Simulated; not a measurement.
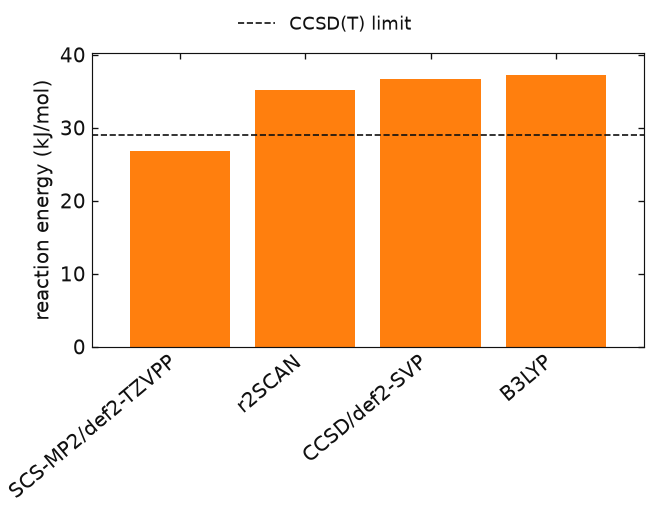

Electronic reaction energy of SnH₂OBrF ([OH][SnH]([F])[Br]) + H₂O (O) → SnH₃O₂Br ([OH][SnH]([OH])[Br]) + HF (F) (SMILES in brackets) at several levels (functionals in def2-TZVPP unless a basis is named), isolated molecules at PBE0-D4 triple-zeta geometries, minima by their frequencies, no zero-point or thermal terms. The line is frozen-core CCSD(T) at the basis limit (MP2 extrapolated from triple and quadruple zeta, plus CCSD(T) less MP2 in a smaller set). The distance of SCS-MP2/def2-TZVPP and CCSD/def2-SVP to the limit includes basis error. Core potentials past Kr.

**Which level comes closest to the line (CCSD(T) limit), and which misses most?**

Closest SCS-MP2/def2-TZVPP (26.8 kJ/mol), against 29.0 kJ/mol; farthest B3LYP (37.2 kJ/mol).

**What range do the values span, the line included?**

From 26.8 kJ/mol (SCS-MP2/def2-TZVPP) to 37.2 kJ/mol (B3LYP).

Known limits of this run: no scalar relativity up to krypton; outer-core shells are correlated without core-valence functions, which makes the correlated values less sure; spin-orbit coupling is left out, and with Sn it can shift these values.
